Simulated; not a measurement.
Molecular dynamics, with input and output: AlCl2F (part 1 of 2)

System: AlCl2F.
Method: RKS PBE0-D4/def2-SVP.

One setting was made poor on purpose. It belongs to a series of runs on one base structure; here: dynamics from the last frame of an earlier run. Figures and captions count atoms from 1; the log counts them from 0 in places.

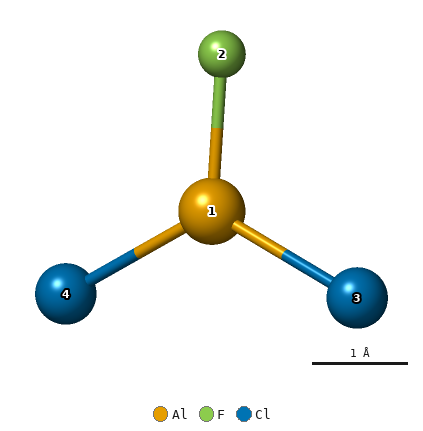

Figure 1. The structure as given in the input (ball-and-stick view, seen at a tilt; atoms are numbered from 1 in the order of the input). Sticks mark near contacts. Bond lengths as drawn: Al–Cl 2.01 to 2.10 Å and Al–F 1.66 Å.

## Input file
```yaml
crystal:
  periodic: [false, false, false]
  atoms:
    - { symbol: Al, position_ang: [-0.048855, 0.029905, -0.11462] }
    - { symbol: F, position_ang: [0.043177, -0.009013, 1.53961] }
    - { symbol: Cl, position_ang: [1.860807, 0.000911, -0.996512] }
    - { symbol: Cl, position_ang: [-1.846762, -0.018842, -1.016973] }
basis:
  gaussian: { orbitals: def2-SVP }
hamiltonian:
  xc: pbe0
  dispersion: d4
md:
  timestep: 6.0
  n_steps: 40
  ensemble: nvt_langevin
  temperature: 1000.0
  initial_velocities: maxwell_boltzmann
  seed: 887685
  friction: 0.02
```

Hardware: 1 thread of Arm Neoverse V2, 24 GiB of memory available, shared host.

Command:
```bash
dft run input.yaml --threads 1 --pin off --max-ram 2048MiB --backend cpu --events-out ev --progress --plain --runs-dir out
```

## Output
```
Engine: dft, aarch64-unknown-linux-gnu
Functional definition: PBE0
  parameter a = 0.25
  parameter kappa = 0.804
  parameter beta = 0.06672455060314922
  exchange = (1 - a)*pbe_x(kappa = kappa, mu = beta*pi^2/3) + a*exact_x
  correlation = pbe_c(beta = beta)
644 factors; integrals over basis functions are off by at most 4.1e-4 eV
mean field evaluation 1: about -34336.5740 eV, gradient 3.6e1 eV
mean field evaluation 2: about -34333.1412 eV, gradient 6.0e1 eV
mean field evaluation 4: about -34338.7920 eV, gradient 1.2e0 eV
mean field evaluation 8: about -34338.8062 eV, gradient 4.3e-3 eV
mean field -34338.80616860 eV, -1261.9278510171 hartree, gradient 1.4e-5 eV, S^2 0.000000; 0 other end points of the search recorded, 0 dependent functions left out
the calculation of the forces begins
reference -34338.80619371 eV, -1261.9278519402 hartree; 28, 28 occupied and 40, 40 virtual orbitals, 644 factors
md step     0: t =     0.00 fs  T =   750.0 K  F+E_penalty+E_count = -34338.89706474 eV  E_kin = 0.387780 eV  (24 SCF iters)
these checks for a lower state are left out or cut short: starts, cluster_reference, orbital_swaps, neighbouring_geometries, increment
644 factors; integrals over basis functions are off by at most 4.1e-4 eV
mean field evaluation 16: about -34338.7769 eV, gradient 3.6e-2 eV
mean field -34338.78844667 eV, -1261.9271997483 hartree, gradient 1.1e-5 eV, S^2 0.000000; 0 other end points of the search recorded, 0 dependent functions left out
[... from here on the field's lines of each further geometry are left out, up to the last ...]
md step     1: t =     6.00 fs  T =   848.0 K  F+E_penalty+E_count = -34338.87844120 eV  E_kin = 0.438457 eV  (27 SCF iters, 3 dispersion substeps)
md step     2: t =    12.00 fs  T =  1006.1 K  F+E_penalty+E_count = -34338.78922747 eV  E_kin = 0.520179 eV  (28 SCF iters, 3 dispersion substeps)
md step     3: t =    18.00 fs  T =   601.7 K  F+E_penalty+E_count = -34338.62565930 eV  E_kin = 0.311105 eV  (28 SCF iters, 3 dispersion substeps)
md step     4: t =    24.00 fs  T =   358.9 K  F+E_penalty+E_count = -34338.50403010 eV  E_kin = 0.185560 eV  (28 SCF iters, 3 dispersion substeps)
md step     5: t =    30.00 fs  T =   536.9 K  F+E_penalty+E_count = -34338.59611515 eV  E_kin = 0.277595 eV  (28 SCF iters, 3 dispersion substeps)
md step     6: t =    36.00 fs  T =   647.3 K  F+E_penalty+E_count = -34338.66501002 eV  E_kin = 0.334681 eV  (28 SCF iters, 3 dispersion substeps)
md step     7: t =    42.00 fs  T =   770.5 K  F+E_penalty+E_count = -34338.61865899 eV  E_kin = 0.398380 eV  (28 SCF iters, 3 dispersion substeps)
md step     8: t =    48.00 fs  T =   920.8 K  F+E_penalty+E_count = -34338.69459587 eV  E_kin = 0.476081 eV  (28 SCF iters, 3 dispersion substeps)
md step     9: t =    54.00 fs  T =   898.0 K  F+E_penalty+E_count = -34338.78532197 eV  E_kin = 0.464305 eV  (27 SCF iters, 3 dispersion substeps)
md step    10: t =    60.00 fs  T =   901.7 K  F+E_penalty+E_count = -34338.86153467 eV  E_kin = 0.466215 eV  (27 SCF iters, 3 dispersion substeps)
md step    11: t =    66.00 fs  T =   865.0 K  F+E_penalty+E_count = -34338.91454825 eV  E_kin = 0.447254 eV  (27 SCF iters, 3 dispersion substeps)
md step    12: t =    72.00 fs  T =  1081.2 K  F+E_penalty+E_count = -34338.93915477 eV  E_kin = 0.559038 eV  (27 SCF iters, 3 dispersion substeps)
md step    13: t =    78.00 fs  T =  1236.7 K  F+E_penalty+E_count = -34338.93489784 eV  E_kin = 0.639422 eV  (28 SCF iters, 3 dispersion substeps)
md step    14: t =    84.00 fs  T =  1187.3 K  F+E_penalty+E_count = -34338.96562505 eV  E_kin = 0.613870 eV  (28 SCF iters, 3 dispersion substeps)
md step    15: t =    90.00 fs  T =  1123.9 K  F+E_penalty+E_count = -34338.94611829 eV  E_kin = 0.581086 eV  (28 SCF iters, 3 dispersion substeps)
md step    16: t =    96.00 fs  T =  1231.8 K  F+E_penalty+E_count = -34338.83960382 eV  E_kin = 0.636867 eV  (28 SCF iters, 3 dispersion substeps)
md step    17: t =   102.00 fs  T =  1010.4 K  F+E_penalty+E_count = -34338.84664874 eV  E_kin = 0.522408 eV  (25 SCF iters, 3 dispersion substeps)
md step    18: t =   108.00 fs  T =  1488.5 K  F+E_penalty+E_count = -34338.92758653 eV  E_kin = 0.769617 eV  (28 SCF iters, 3 dispersion substeps)
md step    19: t =   114.00 fs  T =  1963.8 K  F+E_penalty+E_count = -34338.83528477 eV  E_kin = 1.015373 eV  (28 SCF iters, 3 dispersion substeps)
md step    20: t =   120.00 fs  T =  1526.9 K  F+E_penalty+E_count = -34338.84932646 eV  E_kin = 0.789489 eV  (28 SCF iters, 3 dispersion substeps)
md step    21: t =   126.00 fs  T =  1504.2 K  F+E_penalty+E_count = -34338.84720167 eV  E_kin = 0.777713 eV  (28 SCF iters, 3 dispersion substeps)
md step    22: t =   132.00 fs  T =  1235.4 K  F+E_penalty+E_count = -34338.78106648 eV  E_kin = 0.638768 eV  (28 SCF iters, 3 dispersion substeps)
md step    23: t =   138.00 fs  T =  1105.5 K  F+E_penalty+E_count = -34338.83747284 eV  E_kin = 0.571586 eV  (28 SCF iters, 3 dispersion substeps)
md step    24: t =   144.00 fs  T =  1050.4 K  F+E_penalty+E_count = -34338.92676061 eV  E_kin = 0.543117 eV  (28 SCF iters, 3 dispersion substeps)
md step    25: t =   150.00 fs  T =  1186.3 K  F+E_penalty+E_count = -34338.79086234 eV  E_kin = 0.613354 eV  (28 SCF iters, 3 dispersion substeps)
md step    26: t =   156.00 fs  T =  1483.5 K  F+E_penalty+E_count = -34338.92552197 eV  E_kin = 0.767024 eV  (28 SCF iters, 3 dispersion substeps)
md step    27: t =   162.00 fs  T =  1445.7 K  F+E_penalty+E_count = -34338.91860156 eV  E_kin = 0.747475 eV  (27 SCF iters, 3 dispersion substeps)
md step    28: t =   168.00 fs  T =  1045.2 K  F+E_penalty+E_count = -34338.76916525 eV  E_kin = 0.540384 eV  (28 SCF iters, 3 dispersion substeps)
md step    29: t =   174.00 fs  T =   895.2 K  F+E_penalty+E_count = -34338.85129448 eV  E_kin = 0.462869 eV  (28 SCF iters, 3 dispersion substeps)
md step    30: t =   180.00 fs  T =   726.3 K  F+E_penalty+E_count = -34338.94474595 eV  E_kin = 0.375533 eV  (28 SCF iters, 3 dispersion substeps)
md step    31: t =   186.00 fs  T =   506.1 K  F+E_penalty+E_count = -34338.84719065 eV  E_kin = 0.261681 eV  (28 SCF iters, 3 dispersion substeps)
md step    32: t =   192.00 fs  T =   710.9 K  F+E_penalty+E_count = -34338.83599024 eV  E_kin = 0.367560 eV  (27 SCF iters, 3 dispersion substeps)
md step    33: t =   198.00 fs  T =   640.6 K  F+E_penalty+E_count = -34338.75043777 eV  E_kin = 0.331196 eV  (28 SCF iters, 3 dispersion substeps)
md step    34: t =   204.00 fs  T =   887.3 K  F+E_penalty+E_count = -34338.71749351 eV  E_kin = 0.458766 eV  (27 SCF iters, 3 dispersion substeps)
md step    35: t =   210.00 fs  T =   736.7 K  F+E_penalty+E_count = -34338.73676504 eV  E_kin = 0.380925 eV  (25 SCF iters, 3 dispersion substeps)
md step    36: t =   216.00 fs  T =   894.9 K  F+E_penalty+E_count = -34338.76616660 eV  E_kin = 0.462679 eV  (27 SCF iters, 3 dispersion substeps)
md step    37: t =   222.00 fs  T =  1063.1 K  F+E_penalty+E_count = -34338.54597739 eV  E_kin = 0.549648 eV  (27 SCF iters, 3 dispersion substeps)
md step    38: t =   228.00 fs  T =   573.7 K  F+E_penalty+E_count = -34338.29431106 eV  E_kin = 0.296626 eV  (27 SCF iters, 3 dispersion substeps)
md step    39: t =   234.00 fs  T =   708.7 K  F+E_penalty+E_count = -34338.44540663 eV  E_kin = 0.366422 eV  (28 SCF iters, 3 dispersion substeps)
the calculation of the forces begins
reference -34338.20545714 eV, -1261.9057752784 hartree; 28, 28 occupied and 40, 40 virtual orbitals, 645 factors
645 factors; integrals over basis functions are off by at most 3.9e-4 eV
mean field -34338.20543264 eV, -1261.9057743781 hartree, gradient 8.0e-6 eV, S^2 0.000000; 1 other end points of the search recorded, 0 dependent functions left out
the calculation of the forces begins
reference -34338.20545714 eV, -1261.9057752784 hartree; 28, 28 occupied and 40, 40 virtual orbitals, 645 factors
md step    40: t =   240.00 fs  T =  1262.0 K  F+E_penalty+E_count = -34338.29809059 eV  E_kin = 0.652511 eV  (26 SCF iters, 3 dispersion substeps)
```

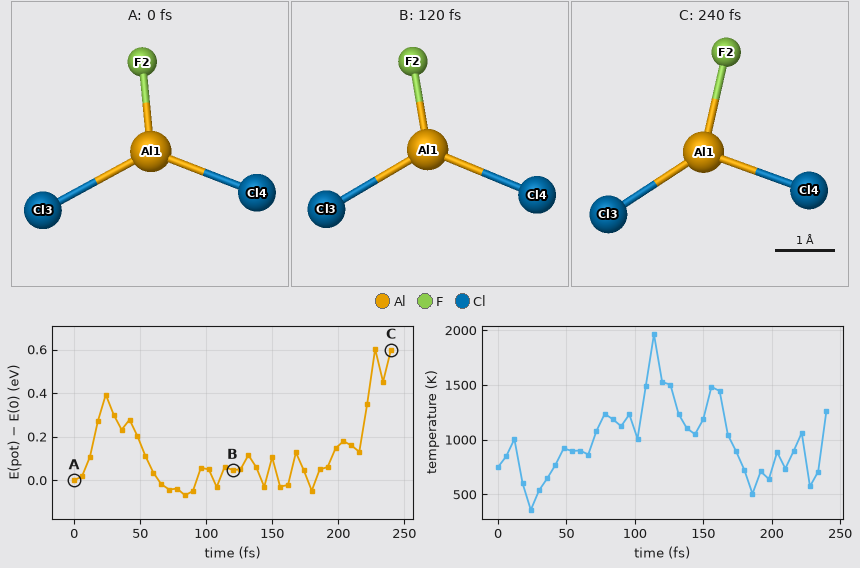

Figure 2. Frames of the molecular dynamics (ball-and-stick, seen at an oblique angle) above the curves, on which the letters mark them. The trajectory kept here has 41 frames over 240 fs. The temperature starts at 750 K, ranges from 359 to 1964 K and averages 1009 K over the second half. The potential energy ends 0.599 eV above its first value. After an unweighted best fit of the last frame on the first, the root-mean-square displacement is 0.27 Å.

```
Total energy: -34338.29811509 eV, -1261.9091803951 hartree
Atom 0 at     0.843664    -0.301091     0.074801 Å, force    -2.145756    -3.412397     3.049301 eV/Å
Atom 1 at     0.879450    -1.551362     1.314949 Å, force     1.010901     1.737617    -1.828847 eV/Å
Atom 2 at     1.921841     1.284848    -0.378553 Å, force     1.623304     1.494183    -0.549867 eV/Å
Atom 3 at    -1.184765    -0.293489    -0.302318 Å, force    -0.488450     0.180597    -0.670588 eV/Å
Dipole moment:     0.398288     0.130572    -0.323728 e Å
```

## Trajectory as extended XYZ (Å, eV, eV/Å), 41 frames, from step=0 to step=40
```
4
Properties=species:S:1:pos:R:3:forces:R:3 step=0 time_fs=0.0 energy=-34338.89706 temperature=750.0
Al   -0.0489    0.0299   -0.1146    1.7694  -0.1394   0.8000
F     0.0432   -0.0090    1.5396   -0.2035   0.0633  -0.1199
Cl    1.8608    0.0009   -0.9965   -0.5553   0.0551  -0.0396
Cl   -1.8468   -0.0188   -1.0170   -1.0105   0.0210  -0.6405
4
Properties=species:S:1:pos:R:3:forces:R:3 step=1 time_fs=6.0 energy=-34338.87844 temperature=848.0
Al   -0.0560    0.0446   -0.1053    1.2615  -0.2457  -0.1575
F     0.1180   -0.0437    1.5298   -0.3906   0.0806   0.2373
Cl    1.8813    0.0069   -0.9780   -0.8574   0.0945  -0.0174
Cl   -1.8909   -0.0082   -1.0465   -0.0135   0.0706  -0.0625
4
Properties=species:S:1:pos:R:3:forces:R:3 step=2 time_fs=12.0 energy=-34338.78923 temperature=1006.1
Al   -0.0581    0.0698   -0.1164    0.6614  -0.4223  -0.2765
F     0.1854   -0.0796    1.5151   -0.6110   0.1426  -0.0001
Cl    1.8959    0.0106   -0.9590   -0.9125   0.1521  -0.1387
Cl   -1.9459    0.0070   -1.0758    0.8620   0.1276   0.4153
4
Properties=species:S:1:pos:R:3:forces:R:3 step=3 time_fs=18.0 energy=-34338.62566 temperature=601.7
Al   -0.0398    0.0952   -0.1452   -0.5619  -0.6925   1.1670
F     0.2305   -0.0945    1.5356   -0.9110   0.3331  -1.4510
Cl    1.8761    0.0253   -0.9497   -0.2177   0.1688  -0.5238
Cl   -2.0035    0.0073   -1.1069    1.6906   0.1905   0.8078
4
Properties=species:S:1:pos:R:3:forces:R:3 step=4 time_fs=24.0 energy=-34338.50403 temperature=358.9
Al   -0.0221    0.1162   -0.1466   -1.6257  -0.8283   1.4345
F     0.2516   -0.0866    1.5401   -0.9504   0.3908  -1.6104
Cl    1.8447    0.0362   -0.9614    0.5002   0.1667  -0.8396
Cl   -2.0264   -0.0175   -1.1260    2.0759   0.2709   1.0156
4
Properties=species:S:1:pos:R:3:forces:R:3 step=5 time_fs=30.0 energy=-34338.59612 temperature=536.9
Al   -0.0303    0.1303   -0.1203   -1.4173  -0.8464   0.0824
F     0.2437   -0.0769    1.5173   -0.7660   0.2959  -0.4390
Cl    1.8308    0.0358   -0.9853    0.2276   0.2021  -0.6742
Cl   -2.0092   -0.0585   -1.1243    1.9557   0.3483   1.0308
4
Properties=species:S:1:pos:R:3:forces:R:3 step=6 time_fs=36.0 energy=-34338.66501 temperature=647.3
Al   -0.0689    0.1188   -0.0799   -0.3480  -0.6076  -2.4618
F     0.2174   -0.0715    1.4894   -0.3888   0.0370   1.7792
Cl    1.8309    0.0330   -1.0069   -0.6793   0.2392  -0.1685
Cl   -1.9742   -0.0921   -1.1054    1.4161   0.3314   0.8511
4
Properties=species:S:1:pos:R:3:forces:R:3 step=7 time_fs=42.0 energy=-34338.61866 temperature=770.5
Al   -0.1149    0.0819   -0.0467    0.9150  -0.3918  -3.5482
F     0.2061   -0.0817    1.4941   -0.1636  -0.0713   2.7681
Cl    1.8323    0.0298   -1.0261   -1.4002   0.2200   0.2607
Cl   -1.9423   -0.1313   -1.0827    0.6488   0.2430   0.5193
4
Properties=species:S:1:pos:R:3:forces:R:3 step=8 time_fs=48.0 energy=-34338.69460 temperature=920.8
Al   -0.1373    0.0223   -0.0388    1.9671  -0.3217  -1.7441
F     0.2044   -0.1038    1.5429   -0.4646   0.0570   1.0871
Cl    1.8235    0.0412   -1.0361   -1.5986   0.1233   0.4171
Cl   -1.9249   -0.1825   -1.0694    0.0961   0.1413   0.2400
4
Properties=species:S:1:pos:R:3:forces:R:3 step=9 time_fs=54.0 energy=-34338.78532 temperature=898.0
Al   -0.1253   -0.0571   -0.0415    2.0866  -0.0751  -0.2006
F     0.2025   -0.1255    1.5888   -0.6769   0.0434  -0.2974
Cl    1.8024    0.0661   -1.0381   -1.3550  -0.0186   0.3472
Cl   -1.9135   -0.2225   -1.0583   -0.0546   0.0503   0.1507
4
Properties=species:S:1:pos:R:3:forces:R:3 step=10 time_fs=60.0 energy=-34338.86153 temperature=901.7
Al   -0.0846   -0.1243   -0.0432    1.5280   0.1085   0.7399
F     0.1976   -0.1570    1.6201   -0.6677  -0.0250  -0.9765
Cl    1.7828    0.0814   -1.0358   -0.7869  -0.0746   0.1214
Cl   -1.8867   -0.2588   -1.0391   -0.0734  -0.0090   0.1152
```

The PBE0-D4/def2-SVP dynamics run behind this (4 atoms in its input) needed 91 s (wall time) on one thread of Arm Neoverse V2. The machine was shared with other jobs. The program was a development build.
